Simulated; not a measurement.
Single-point calculation of Ta$_{2}$HN (part 1 of 2)

Ta$_{2}$HN (slab, 4 atoms in the cell), computed with DFT PBE+D3(BJ), scalar-relativistic, plane waves, PAW, PAW set soft_1, spin-polarised.

Figures and captions count atoms from 1; the log counts them from 0 in places.

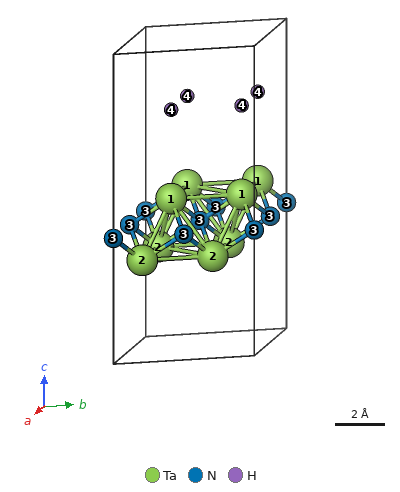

Figure 1. The structure as given in the input (ball-and-stick view of the 2 × 2 repeat of the cell, with the vacuum cut short, seen slightly off an axis; atoms are numbered from 1 in the order of the input).

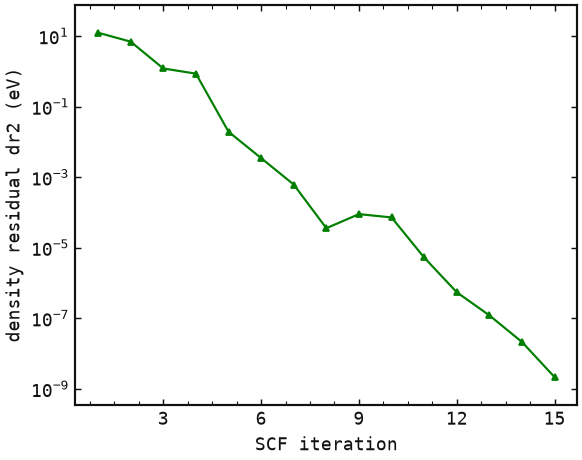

Figure 2. Convergence of the self-consistent field: density residual dr2 against the SCF iteration. The residual comes down, with one marked jump up, by a factor of about 2.5, at step 9.

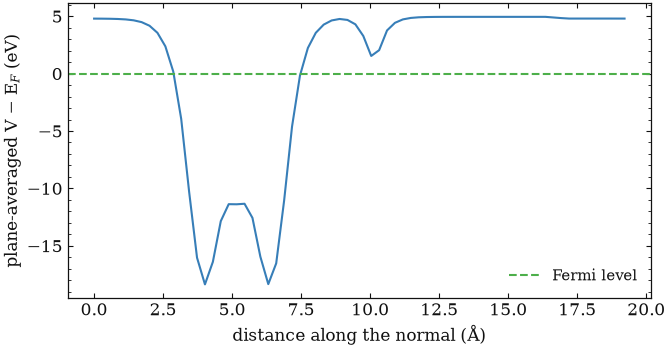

Figure 3. Plane average of the electrostatic potential energy of an electron across the cell, from the Fermi level. The vacuum level lies 4.95 eV above the Fermi level on the upper side and 4.80 eV on the lower.

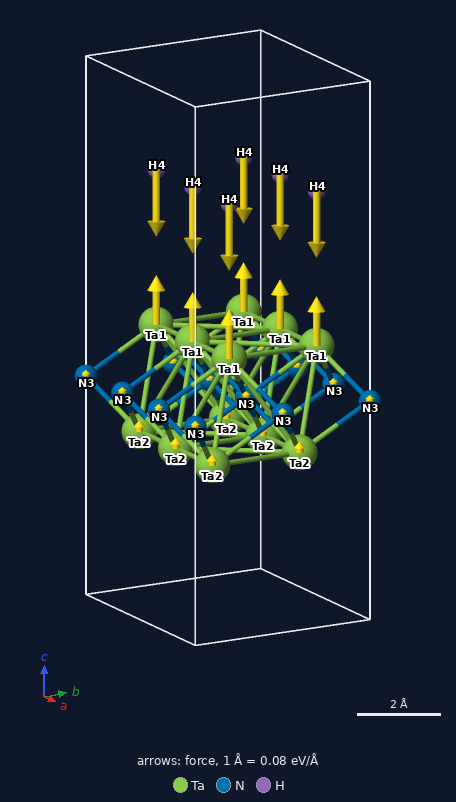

Figure 4. Forces on the atoms as yellow arrows (ball-and-stick view of the 3 × 2 repeat of the cell, with the vacuum cut short, seen slightly off an axis; atoms are numbered from 1 in the order of the input). The largest act on H4 (0.13 eV/Å); Ta1 (0.10 eV/Å). The geometry is not a stationary point of this energy.

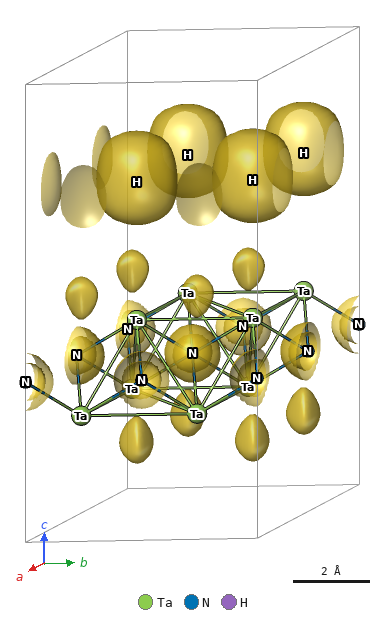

Figure 5. Isosurface of the ELF at 0.75 (yellow), seen at an oblique angle. Only the valence region is drawn (cores and ρ < 0.01 e/Å³ removed). Sticks mark near contacts. Counts are for one cell; the picture repeats the cell along the surface.  Values along the shortest contacts: Ta–N (2.13 Å): the ELF peaks at about 0.80 in the valence shell of N, 0.6 Å from its nucleus, and drops to about 0.20 between the two atoms; no shared pair; the contact is polar. Ta–Ta (2.95 Å): the ELF is about 0.25 at the midpoint (no shared electron pair). The fields are those of the smooth PAW valence density.

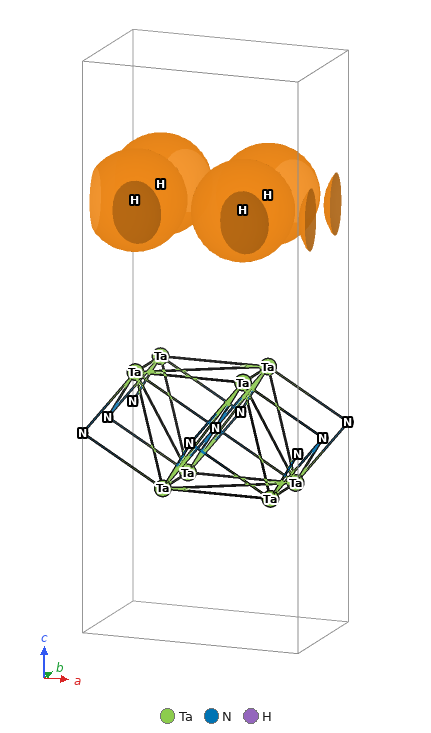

Figure 6. Isosurfaces of the magnetisation density (up minus down) at +0.03 (orange) and −0.03 e/Å³ (purple), seen slightly off an axis. Sticks mark near contacts. The spin density sits on H: +0.9 μB in one cell of 4 atoms: a single local moment. The cell of the calculation (4 atoms) carries 0.9 μB net. Only one sign reaches the isovalue.

The input and output of the run follow.

## Input file
```yaml
crystal:
  lattice:
    - [3.0708588097, 0.0, 0.0]
    - [-1.5354294049, 2.6594417407, 0.0]
    - [0.0, 0.0, 19.3570194332]
  atoms:
    - { symbol: Ta, position: [0.3333333333, 0.6666666667, 0.328409002] }
    - { symbol: Ta, position: [0.6666666667, 0.3333333333, 0.206643384] }
    - { symbol: "N", position: [0.0, 0.0, 0.267526193] }
    - { symbol: H, position: [0.3333333333, 0.6666666667, 0.5231703914], spin: 1.0 }
basis:
  ecutwfc: 420
kpoints:
  mp_grid: { grid: [9, 9, 1] }
hamiltonian:
  xc: pbe
  pseudopotentials: { kind: paw, paw: { folder: soft_1 } }
  dispersion: d3bj
scf:
  occupations: { method: gaussian, width: 0.1 }
output:
  forces: true
  eigenvalues: true
  populations: true
  write_density: true
  write_potential: true
  elf: true
  volumetric_format: npy
magnetization:
  spin_polarized: true
efield:
  axis: 3
  dipole_correction: true
  ramp_width: 0.04
```

Launched with:
```bash
dft run input.yaml --threads 1 --pin off --max-ram 3072MiB --backend cpu --events-out ev --progress --plain --runs-dir out
```

## The program's output
```
Engine: dft, aarch64-unknown-linux-gnu
Pseudopotentials: kind: paw
Pseudopotential: Ta, paw, valence charge 13, recommended cutoff 420 eV (normal), [file]
Pseudopotential: N, paw, valence charge 5, recommended cutoff 420 eV (normal), [file]
Pseudopotential: H, paw, valence charge 1, recommended cutoff 420 eV (normal), [file]
Functional definition: PBE
  parameter kappa = 0.804
  parameter beta = 0.06672455060314922
  exchange = pbe_x(kappa = kappa, mu = beta*pi^2/3)
  correlation = pbe_c(beta = beta)
Crystal: 4 atoms, lattice volume = 158.084 Å³
Basis set: ecut = 420 eV, 3053 PW (Γ), exchange–correlation on 48×48×270 points (8 copies of the dense FFT grid, shifted against one another)
Bands: 21, of which v1, the nominal top of the filled ones, is band 16 counted from 1 (15 counted from 0)
Symmetry: 6 space group operations
k-points: 12 of 81 (time reversal used)
Non-local potential: Ta, projectors of the file, l = 0: 3, l = 1: 2, l = 2: 2, l = 3: 1
Non-local potential: N, projectors of the file, l = 0: 2, l = 1: 2, l = 2: 1
Non-local potential: H, projectors of the file, l = 0: 2, l = 1: 1
PAW form: soft (Blöchl's): semilocal exchange-correlation on the pseudo side does not see the compensation charge
PAW one-centre angular grid: Ta, 590 points (default); XC on 64 Gauss nodes
PAW one-centre angular grid: N, 110 points (default); XC on 64 Gauss nodes
PAW one-centre angular grid: H, 110 points (default); XC on 64 Gauss nodes
Starting moments: Σ|m| = 1 μB on 1 of 4 sites
Initial wavefunctions: pseudopotential atomic-orbital guess
Functional: x = pbe(κ = 0.804, μ = 0.2195149727645171), c = pbe(β = 0.06672455060314922)
```

Timing: the PBE+D3(BJ) single point behind this (4 atoms in its input) needed 13 s on one thread of Arm Neoverse V2, with a peak memory of 0.38 GiB. The host was shared, so the time is rough. The program was a development build.
